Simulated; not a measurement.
# Molecular dynamics, with input and output: Si₂H₆O₃ (part 1 of 2)

Si₂H₆O₃, computed with RKS PBE0-D4/STO-3G.

It belongs to a series of runs on one base structure; here: dynamics from the start. Figures and captions count atoms from 1; the log counts them from 0 in places.

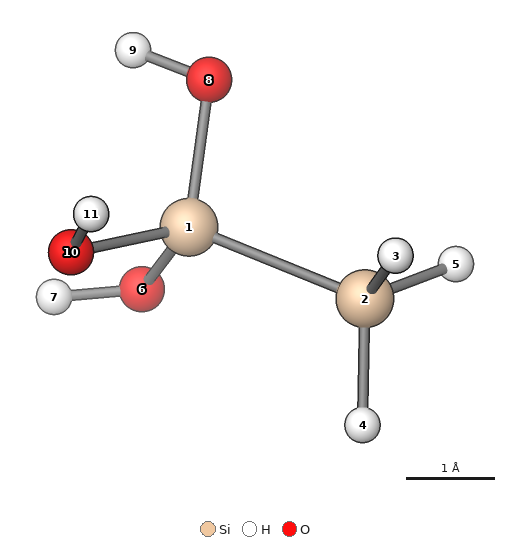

Figure 1. The input geometry (ball-and-stick view, seen at a tilt; atoms are numbered from 1 in the order of the input). Bond lengths as drawn: H–O 1.01 to 1.02 Å, H–Si 1.44 Å, O–Si 1.71 Å and Si–Si 2.26 Å.

**Input file**
```yaml
crystal:
  periodic: [false, false, false]
  atoms:
    - { symbol: Si, position_ang: [-0.048123, -0.132418, 0.190862] }
    - { symbol: Si, position_ang: [0.034561, 0.036105, 2.442509] }
    - { symbol: H, position_ang: [-1.250891, -0.276289, 3.020728] }
    - { symbol: H, position_ang: [1.00025, -0.885036, 2.991155] }
    - { symbol: H, position_ang: [0.399439, 1.371505, 2.849693] }
    - { symbol: O, position_ang: [1.495688, 0.040354, -0.51693] }
    - { symbol: H, position_ang: [1.470221, -0.622088, -1.286832] }
    - { symbol: O, position_ang: [-1.104525, 1.108579, -0.31716] }
    - { symbol: H, position_ang: [-1.038302, 1.104753, -1.331313] }
    - { symbol: O, position_ang: [-0.554804, -1.621209, -0.484602] }
    - { symbol: H, position_ang: [-1.496313, -1.772757, -0.139108] }
basis:
  gaussian: { orbitals: STO-3G }
hamiltonian:
  xc: pbe0
  dispersion: d4
md:
  timestep: 1.0
  n_steps: 150
  ensemble: nvt_langevin
  temperature: 300.0
  initial_velocities: maxwell_boltzmann
  seed: 726692
  friction: 0.01
```

Run on 1 thread of Arm Neoverse V1, 24 GiB of memory available, shared host.

Launched with:
```bash
dft run input.yaml --threads 1 --pin off --max-ram 2048MiB --backend cpu --events-out ev --progress --plain --runs-dir out
```

**What the program printed**
```
Engine: dft, aarch64-unknown-linux-gnu
Functional definition: PBE0
  parameter a = 0.25
  parameter kappa = 0.804
  parameter beta = 0.06672455060314922
  exchange = (1 - a)*pbe_x(kappa = kappa, mu = beta*pi^2/3) + a*exact_x
  correlation = pbe_c(beta = beta)
540 factors; integrals over basis functions are off by at most 9.1e-6 eV
mean field evaluation 1: about -21710.1189 eV, gradient 3.6e1 eV
mean field evaluation 2: about -21710.4358 eV, gradient 3.6e1 eV
mean field evaluation 4: about -21714.6086 eV, gradient 9.2e-1 eV
mean field evaluation 8: about -21714.6034 eV, gradient 1.2e-2 eV
mean field -21714.60342356 eV, -797.9969571289 hartree, gradient 5.6e-5 eV, S^2 0.000000; 0 other end points of the search recorded, 0 dependent functions left out
the calculation of the forces begins
reference -21714.60344176 eV, -797.9969577980 hartree; 29, 29 occupied and 10, 10 virtual orbitals, 540 factors
md step     0: t =     0.00 fs  T =   272.7 K  F+E_penalty+E_count = -21714.81091680 eV  E_kin = 0.387780 eV  (21 SCF iters)
these checks for a lower state are left out or cut short: starts, cluster_reference, orbital_swaps, neighbouring_geometries, increment
540 factors; integrals over basis functions are off by at most 9.3e-6 eV
mean field evaluation 16: about -21714.5625 eV, gradient 1.1e-1 eV
mean field -21714.56252868 eV, -797.9954542697 hartree, gradient 1.5e-5 eV, S^2 0.000000; 0 other end points of the search recorded, 0 dependent functions left out
the calculation of the forces begins
reference -21714.56254691 eV, -797.9954549398 hartree; 29, 29 occupied and 10, 10 virtual orbitals, 540 factors
md step     1: t =     1.00 fs  T =   253.2 K  F+E_penalty+E_count = -21714.76997089 eV  E_kin = 0.360025 eV  (26 SCF iters, 3 dispersion substeps)
[... from here on the SCF iterations and repeated set-up lines of each step are left out, up to the last step ...]
md step     2: t =     2.00 fs  T =   199.5 K  F+E_penalty+E_count = -21714.70303285 eV  E_kin = 0.283724 eV  (26 SCF iters, 3 dispersion substeps)
md step     3: t =     3.00 fs  T =   173.5 K  F+E_penalty+E_count = -21714.68177371 eV  E_kin = 0.246692 eV  (25 SCF iters, 3 dispersion substeps)
md step     4: t =     4.00 fs  T =   190.5 K  F+E_penalty+E_count = -21714.68776779 eV  E_kin = 0.270811 eV  (26 SCF iters, 3 dispersion substeps)
md step     5: t =     5.00 fs  T =   186.2 K  F+E_penalty+E_count = -21714.67691469 eV  E_kin = 0.264716 eV  (26 SCF iters, 3 dispersion substeps)
md step     6: t =     6.00 fs  T =   184.2 K  F+E_penalty+E_count = -21714.66364511 eV  E_kin = 0.261976 eV  (26 SCF iters, 3 dispersion substeps)
md step     7: t =     7.00 fs  T =   167.8 K  F+E_penalty+E_count = -21714.66314047 eV  E_kin = 0.238568 eV  (26 SCF iters, 3 dispersion substeps)
md step     8: t =     8.00 fs  T =   165.6 K  F+E_penalty+E_count = -21714.64522134 eV  E_kin = 0.235399 eV  (26 SCF iters, 3 dispersion substeps)
md step     9: t =     9.00 fs  T =   148.0 K  F+E_penalty+E_count = -21714.59784482 eV  E_kin = 0.210404 eV  (26 SCF iters, 3 dispersion substeps)
md step    10: t =    10.00 fs  T =   116.0 K  F+E_penalty+E_count = -21714.56842178 eV  E_kin = 0.164928 eV  (26 SCF iters, 3 dispersion substeps)
md step    11: t =    11.00 fs  T =   146.1 K  F+E_penalty+E_count = -21714.60617862 eV  E_kin = 0.207681 eV  (26 SCF iters, 3 dispersion substeps)
md step    12: t =    12.00 fs  T =   191.3 K  F+E_penalty+E_count = -21714.67115813 eV  E_kin = 0.272065 eV  (26 SCF iters, 3 dispersion substeps)
md step    13: t =    13.00 fs  T =   193.2 K  F+E_penalty+E_count = -21714.68160956 eV  E_kin = 0.274699 eV  (26 SCF iters, 3 dispersion substeps)
md step    14: t =    14.00 fs  T =   162.1 K  F+E_penalty+E_count = -21714.64205578 eV  E_kin = 0.230481 eV  (26 SCF iters, 3 dispersion substeps)
md step    15: t =    15.00 fs  T =   142.0 K  F+E_penalty+E_count = -21714.61672335 eV  E_kin = 0.201841 eV  (26 SCF iters, 3 dispersion substeps)
md step    16: t =    16.00 fs  T =   159.4 K  F+E_penalty+E_count = -21714.64363648 eV  E_kin = 0.226675 eV  (22 SCF iters, 3 dispersion substeps)
md step    17: t =    17.00 fs  T =   196.1 K  F+E_penalty+E_count = -21714.68242020 eV  E_kin = 0.278809 eV  (26 SCF iters, 3 dispersion substeps)
md step    18: t =    18.00 fs  T =   233.7 K  F+E_penalty+E_count = -21714.68349305 eV  E_kin = 0.332322 eV  (26 SCF iters, 3 dispersion substeps)
md step    19: t =    19.00 fs  T =   223.6 K  F+E_penalty+E_count = -21714.65132844 eV  E_kin = 0.317974 eV  (26 SCF iters, 3 dispersion substeps)
md step    20: t =    20.00 fs  T =   232.0 K  F+E_penalty+E_count = -21714.61073854 eV  E_kin = 0.329898 eV  (26 SCF iters, 3 dispersion substeps)
md step    21: t =    21.00 fs  T =   209.7 K  F+E_penalty+E_count = -21714.58637899 eV  E_kin = 0.298133 eV  (26 SCF iters, 3 dispersion substeps)
md step    22: t =    22.00 fs  T =   218.8 K  F+E_penalty+E_count = -21714.59537498 eV  E_kin = 0.311056 eV  (26 SCF iters, 3 dispersion substeps)
md step    23: t =    23.00 fs  T =   232.8 K  F+E_penalty+E_count = -21714.60232223 eV  E_kin = 0.330990 eV  (26 SCF iters, 3 dispersion substeps)
md step    24: t =    24.00 fs  T =   242.7 K  F+E_penalty+E_count = -21714.59394268 eV  E_kin = 0.345148 eV  (26 SCF iters, 3 dispersion substeps)
md step    25: t =    25.00 fs  T =   243.0 K  F+E_penalty+E_count = -21714.58207269 eV  E_kin = 0.345465 eV  (26 SCF iters, 3 dispersion substeps)
md step    26: t =    26.00 fs  T =   221.0 K  F+E_penalty+E_count = -21714.55228700 eV  E_kin = 0.314175 eV  (26 SCF iters, 3 dispersion substeps)
md step    27: t =    27.00 fs  T =   190.0 K  F+E_penalty+E_count = -21714.51134656 eV  E_kin = 0.270107 eV  (26 SCF iters, 3 dispersion substeps)
md step    28: t =    28.00 fs  T =   173.3 K  F+E_penalty+E_count = -21714.51351790 eV  E_kin = 0.246414 eV  (27 SCF iters, 3 dispersion substeps)
md step    29: t =    29.00 fs  T =   207.3 K  F+E_penalty+E_count = -21714.57967775 eV  E_kin = 0.294806 eV  (26 SCF iters, 3 dispersion substeps)
md step    30: t =    30.00 fs  T =   277.9 K  F+E_penalty+E_count = -21714.65605899 eV  E_kin = 0.395182 eV  (26 SCF iters, 3 dispersion substeps)
md step    31: t =    31.00 fs  T =   293.9 K  F+E_penalty+E_count = -21714.65625108 eV  E_kin = 0.417884 eV  (26 SCF iters, 3 dispersion substeps)
md step    32: t =    32.00 fs  T =   271.4 K  F+E_penalty+E_count = -21714.59474822 eV  E_kin = 0.385907 eV  (26 SCF iters, 3 dispersion substeps)
md step    33: t =    33.00 fs  T =   231.3 K  F+E_penalty+E_count = -21714.56803948 eV  E_kin = 0.328867 eV  (22 SCF iters, 3 dispersion substeps)
md step    34: t =    34.00 fs  T =   250.0 K  F+E_penalty+E_count = -21714.60232643 eV  E_kin = 0.355457 eV  (27 SCF iters, 3 dispersion substeps)
md step    35: t =    35.00 fs  T =   272.6 K  F+E_penalty+E_count = -21714.64777825 eV  E_kin = 0.387555 eV  (26 SCF iters, 3 dispersion substeps)
md step    36: t =    36.00 fs  T =   267.1 K  F+E_penalty+E_count = -21714.66278781 eV  E_kin = 0.379720 eV  (26 SCF iters, 3 dispersion substeps)
md step    37: t =    37.00 fs  T =   268.3 K  F+E_penalty+E_count = -21714.65305222 eV  E_kin = 0.381479 eV  (26 SCF iters, 3 dispersion substeps)
md step    38: t =    38.00 fs  T =   251.4 K  F+E_penalty+E_count = -21714.63860357 eV  E_kin = 0.357487 eV  (26 SCF iters, 3 dispersion substeps)
md step    39: t =    39.00 fs  T =   222.3 K  F+E_penalty+E_count = -21714.61628154 eV  E_kin = 0.316010 eV  (26 SCF iters, 3 dispersion substeps)
md step    40: t =    40.00 fs  T =   196.3 K  F+E_penalty+E_count = -21714.60022593 eV  E_kin = 0.279099 eV  (26 SCF iters, 3 dispersion substeps)
md step    41: t =    41.00 fs  T =   201.1 K  F+E_penalty+E_count = -21714.61571029 eV  E_kin = 0.285881 eV  (26 SCF iters, 3 dispersion substeps)
md step    42: t =    42.00 fs  T =   233.3 K  F+E_penalty+E_count = -21714.65071247 eV  E_kin = 0.331760 eV  (25 SCF iters, 3 dispersion substeps)
md step    43: t =    43.00 fs  T =   229.0 K  F+E_penalty+E_count = -21714.65496934 eV  E_kin = 0.325657 eV  (26 SCF iters, 3 dispersion substeps)
md step    44: t =    44.00 fs  T =   196.5 K  F+E_penalty+E_count = -21714.60856950 eV  E_kin = 0.279365 eV  (27 SCF iters, 3 dispersion substeps)
md step    45: t =    45.00 fs  T =   171.8 K  F+E_penalty+E_count = -21714.55550893 eV  E_kin = 0.244221 eV  (25 SCF iters, 3 dispersion substeps)
md step    46: t =    46.00 fs  T =   185.7 K  F+E_penalty+E_count = -21714.55756144 eV  E_kin = 0.264059 eV  (25 SCF iters, 3 dispersion substeps)
md step    47: t =    47.00 fs  T =   215.4 K  F+E_penalty+E_count = -21714.60557450 eV  E_kin = 0.306326 eV  (25 SCF iters, 3 dispersion substeps)
md step    48: t =    48.00 fs  T =   251.8 K  F+E_penalty+E_count = -21714.62725681 eV  E_kin = 0.357966 eV  (26 SCF iters, 3 dispersion substeps)
md step    49: t =    49.00 fs  T =   259.0 K  F+E_penalty+E_count = -21714.60614790 eV  E_kin = 0.368195 eV  (25 SCF iters, 3 dispersion substeps)
md step    50: t =    50.00 fs  T =   214.4 K  F+E_penalty+E_count = -21714.58144616 eV  E_kin = 0.304868 eV  (25 SCF iters, 3 dispersion substeps)
md step    51: t =    51.00 fs  T =   194.1 K  F+E_penalty+E_count = -21714.57192157 eV  E_kin = 0.276019 eV  (22 SCF iters, 3 dispersion substeps)
md step    52: t =    52.00 fs  T =   199.9 K  F+E_penalty+E_count = -21714.56776727 eV  E_kin = 0.284271 eV  (25 SCF iters, 3 dispersion substeps)
md step    53: t =    53.00 fs  T =   220.9 K  F+E_penalty+E_count = -21714.57716403 eV  E_kin = 0.314036 eV  (25 SCF iters, 3 dispersion substeps)
md step    54: t =    54.00 fs  T =   236.0 K  F+E_penalty+E_count = -21714.60984478 eV  E_kin = 0.335517 eV  (25 SCF iters, 3 dispersion substeps)
md step    55: t =    55.00 fs  T =   276.9 K  F+E_penalty+E_count = -21714.64462644 eV  E_kin = 0.393661 eV  (25 SCF iters, 3 dispersion substeps)
md step    56: t =    56.00 fs  T =   260.0 K  F+E_penalty+E_count = -21714.63384112 eV  E_kin = 0.369682 eV  (26 SCF iters, 3 dispersion substeps)
md step    57: t =    57.00 fs  T =   223.4 K  F+E_penalty+E_count = -21714.59177146 eV  E_kin = 0.317657 eV  (25 SCF iters, 3 dispersion substeps)
md step    58: t =    58.00 fs  T =   206.4 K  F+E_penalty+E_count = -21714.58054302 eV  E_kin = 0.293540 eV  (25 SCF iters, 3 dispersion substeps)
md step    59: t =    59.00 fs  T =   207.7 K  F+E_penalty+E_count = -21714.59681664 eV  E_kin = 0.295352 eV  (25 SCF iters, 3 dispersion substeps)
md step    60: t =    60.00 fs  T =   223.3 K  F+E_penalty+E_count = -21714.61045206 eV  E_kin = 0.317525 eV  (25 SCF iters, 3 dispersion substeps)
md step    61: t =    61.00 fs  T =   223.7 K  F+E_penalty+E_count = -21714.60523791 eV  E_kin = 0.318067 eV  (25 SCF iters, 3 dispersion substeps)
md step    62: t =    62.00 fs  T =   198.1 K  F+E_penalty+E_count = -21714.57781037 eV  E_kin = 0.281615 eV  (27 SCF iters, 3 dispersion substeps)
md step    63: t =    63.00 fs  T =   167.1 K  F+E_penalty+E_count = -21714.55010801 eV  E_kin = 0.237637 eV  (26 SCF iters, 3 dispersion substeps)
md step    64: t =    64.00 fs  T =   168.2 K  F+E_penalty+E_count = -21714.54510793 eV  E_kin = 0.239209 eV  (26 SCF iters, 3 dispersion substeps)
md step    65: t =    65.00 fs  T =   188.2 K  F+E_penalty+E_count = -21714.55364300 eV  E_kin = 0.267600 eV  (26 SCF iters, 3 dispersion substeps)
md step    66: t =    66.00 fs  T =   190.9 K  F+E_penalty+E_count = -21714.56424484 eV  E_kin = 0.271391 eV  (26 SCF iters, 3 dispersion substeps)
md step    67: t =    67.00 fs  T =   193.7 K  F+E_penalty+E_count = -21714.57678708 eV  E_kin = 0.275442 eV  (26 SCF iters, 3 dispersion substeps)
md step    68: t =    68.00 fs  T =   198.5 K  F+E_penalty+E_count = -21714.58245104 eV  E_kin = 0.282305 eV  (26 SCF iters, 3 dispersion substeps)
md step    69: t =    69.00 fs  T =   185.0 K  F+E_penalty+E_count = -21714.57478304 eV  E_kin = 0.263006 eV  (23 SCF iters, 3 dispersion substeps)
md step    70: t =    70.00 fs  T =   170.8 K  F+E_penalty+E_count = -21714.57560685 eV  E_kin = 0.242830 eV  (26 SCF iters, 3 dispersion substeps)
md step    71: t =    71.00 fs  T =   189.0 K  F+E_penalty+E_count = -21714.58976640 eV  E_kin = 0.268687 eV  (26 SCF iters, 3 dispersion substeps)
md step    72: t =    72.00 fs  T =   186.9 K  F+E_penalty+E_count = -21714.61062088 eV  E_kin = 0.265701 eV  (26 SCF iters, 3 dispersion substeps)
md step    73: t =    73.00 fs  T =   200.9 K  F+E_penalty+E_count = -21714.63120619 eV  E_kin = 0.285656 eV  (26 SCF iters, 3 dispersion substeps)
md step    74: t =    74.00 fs  T =   205.5 K  F+E_penalty+E_count = -21714.63696205 eV  E_kin = 0.292215 eV  (25 SCF iters, 3 dispersion substeps)
md step    75: t =    75.00 fs  T =   220.0 K  F+E_penalty+E_count = -21714.63103650 eV  E_kin = 0.312872 eV  (25 SCF iters, 3 dispersion substeps)
md step    76: t =    76.00 fs  T =   220.2 K  F+E_penalty+E_count = -21714.62517737 eV  E_kin = 0.313120 eV  (25 SCF iters, 3 dispersion substeps)
md step    77: t =    77.00 fs  T =   235.4 K  F+E_penalty+E_count = -21714.62828187 eV  E_kin = 0.334735 eV  (25 SCF iters, 3 dispersion substeps)
md step    78: t =    78.00 fs  T =   255.8 K  F+E_penalty+E_count = -21714.62764591 eV  E_kin = 0.363706 eV  (26 SCF iters, 3 dispersion substeps)
md step    79: t =    79.00 fs  T =   269.8 K  F+E_penalty+E_count = -21714.60923858 eV  E_kin = 0.383655 eV  (26 SCF iters, 3 dispersion substeps)
md step    80: t =    80.00 fs  T =   254.1 K  F+E_penalty+E_count = -21714.58841880 eV  E_kin = 0.361303 eV  (26 SCF iters, 3 dispersion substeps)
md step    81: t =    81.00 fs  T =   248.0 K  F+E_penalty+E_count = -21714.58635633 eV  E_kin = 0.352619 eV  (25 SCF iters, 3 dispersion substeps)
md step    82: t =    82.00 fs  T =   244.8 K  F+E_penalty+E_count = -21714.58925602 eV  E_kin = 0.348033 eV  (26 SCF iters, 3 dispersion substeps)
md step    83: t =    83.00 fs  T =   237.8 K  F+E_penalty+E_count = -21714.56954708 eV  E_kin = 0.338080 eV  (26 SCF iters, 3 dispersion substeps)
md step    84: t =    84.00 fs  T =   216.0 K  F+E_penalty+E_count = -21714.54075323 eV  E_kin = 0.307119 eV  (25 SCF iters, 3 dispersion substeps)
md step    85: t =    85.00 fs  T =   223.5 K  F+E_penalty+E_count = -21714.54259331 eV  E_kin = 0.317789 eV  (25 SCF iters, 3 dispersion substeps)
md step    86: t =    86.00 fs  T =   239.5 K  F+E_penalty+E_count = -21714.55927792 eV  E_kin = 0.340526 eV  (25 SCF iters, 3 dispersion substeps)
md step    87: t =    87.00 fs  T =   229.6 K  F+E_penalty+E_count = -21714.56393510 eV  E_kin = 0.326398 eV  (25 SCF iters, 3 dispersion substeps)
md step    88: t =    88.00 fs  T =   226.5 K  F+E_penalty+E_count = -21714.55942266 eV  E_kin = 0.322065 eV  (22 SCF iters, 3 dispersion substeps)
md step    89: t =    89.00 fs  T =   226.9 K  F+E_penalty+E_count = -21714.56997153 eV  E_kin = 0.322643 eV  (25 SCF iters, 3 dispersion substeps)
md step    90: t =    90.00 fs  T =   217.6 K  F+E_penalty+E_count = -21714.59032360 eV  E_kin = 0.309395 eV  (25 SCF iters, 3 dispersion substeps)
md step    91: t =    91.00 fs  T =   231.7 K  F+E_penalty+E_count = -21714.59568898 eV  E_kin = 0.329414 eV  (26 SCF iters, 3 dispersion substeps)
md step    92: t =    92.00 fs  T =   244.7 K  F+E_penalty+E_count = -21714.59149788 eV  E_kin = 0.347882 eV  (25 SCF iters, 3 dispersion substeps)
md step    93: t =    93.00 fs  T =   231.8 K  F+E_penalty+E_count = -21714.60027093 eV  E_kin = 0.329642 eV  (25 SCF iters, 3 dispersion substeps)
md step    94: t =    94.00 fs  T =   202.6 K  F+E_penalty+E_count = -21714.61839113 eV  E_kin = 0.288117 eV  (25 SCF iters, 3 dispersion substeps)
md step    95: t =    95.00 fs  T =   205.4 K  F+E_penalty+E_count = -21714.62887584 eV  E_kin = 0.292026 eV  (25 SCF iters, 3 dispersion substeps)
md step    96: t =    96.00 fs  T =   231.0 K  F+E_penalty+E_count = -21714.62115992 eV  E_kin = 0.328478 eV  (25 SCF iters, 3 dispersion substeps)
md step    97: t =    97.00 fs  T =   234.9 K  F+E_penalty+E_count = -21714.61410686 eV  E_kin = 0.334043 eV  (25 SCF iters, 3 dispersion substeps)
md step    98: t =    98.00 fs  T =   257.6 K  F+E_penalty+E_count = -21714.62083726 eV  E_kin = 0.366265 eV  (25 SCF iters, 3 dispersion substeps)
md step    99: t =    99.00 fs  T =   269.8 K  F+E_penalty+E_count = -21714.62403796 eV  E_kin = 0.383568 eV  (25 SCF iters, 3 dispersion substeps)
md step   100: t =   100.00 fs  T =   283.6 K  F+E_penalty+E_count = -21714.61590873 eV  E_kin = 0.403273 eV  (25 SCF iters, 3 dispersion substeps)
md step   101: t =   101.00 fs  T =   273.1 K  F+E_penalty+E_count = -21714.60071339 eV  E_kin = 0.388242 eV  (25 SCF iters, 3 dispersion substeps)
md step   102: t =   102.00 fs  T =   277.0 K  F+E_penalty+E_count = -21714.59862223 eV  E_kin = 0.393812 eV  (25 SCF iters, 3 dispersion substeps)
md step   103: t =   103.00 fs  T =   291.3 K  F+E_penalty+E_count = -21714.60994784 eV  E_kin = 0.414218 eV  (25 SCF iters, 3 dispersion substeps)
md step   104: t =   104.00 fs  T =   270.6 K  F+E_penalty+E_count = -21714.60227686 eV  E_kin = 0.384760 eV  (26 SCF iters, 3 dispersion substeps)
md step   105: t =   105.00 fs  T =   276.6 K  F+E_penalty+E_count = -21714.56628598 eV  E_kin = 0.393221 eV  (25 SCF iters, 3 dispersion substeps)
md step   106: t =   106.00 fs  T =   257.1 K  F+E_penalty+E_count = -21714.54550047 eV  E_kin = 0.365628 eV  (23 SCF iters, 3 dispersion substeps)
md step   107: t =   107.00 fs  T =   242.6 K  F+E_penalty+E_count = -21714.56015578 eV  E_kin = 0.344968 eV  (25 SCF iters, 3 dispersion substeps)
md step   108: t =   108.00 fs  T =   233.0 K  F+E_penalty+E_count = -21714.57101455 eV  E_kin = 0.331310 eV  (26 SCF iters, 3 dispersion substeps)
md step   109: t =   109.00 fs  T =   228.0 K  F+E_penalty+E_count = -21714.55354048 eV  E_kin = 0.324254 eV  (26 SCF iters, 3 dispersion substeps)
md step   110: t =   110.00 fs  T =   201.3 K  F+E_penalty+E_count = -21714.52774205 eV  E_kin = 0.286235 eV  (26 SCF iters, 3 dispersion substeps)
md step   111: t =   111.00 fs  T =   219.7 K  F+E_penalty+E_count = -21714.52124100 eV  E_kin = 0.312439 eV  (25 SCF iters, 3 dispersion substeps)
md step   112: t =   112.00 fs  T =   207.9 K  F+E_penalty+E_count = -21714.52109319 eV  E_kin = 0.295669 eV  (25 SCF iters, 3 dispersion substeps)
md step   113: t =   113.00 fs  T =   191.8 K  F+E_penalty+E_count = -21714.50205358 eV  E_kin = 0.272645 eV  (25 SCF iters, 3 dispersion substeps)
md step   114: t =   114.00 fs  T =   170.6 K  F+E_penalty+E_count = -21714.47599349 eV  E_kin = 0.242587 eV  (26 SCF iters, 3 dispersion substeps)
md step   115: t =   115.00 fs  T =   168.4 K  F+E_penalty+E_count = -21714.47737531 eV  E_kin = 0.239429 eV  (25 SCF iters, 3 dispersion substeps)
```

Run time: the PBE0-D4/STO-3G dynamics run behind this (11 atoms in its input) took 6.1 min on one thread of Arm Neoverse V1. The machine was shared, so the time is rough. The program was a development build.
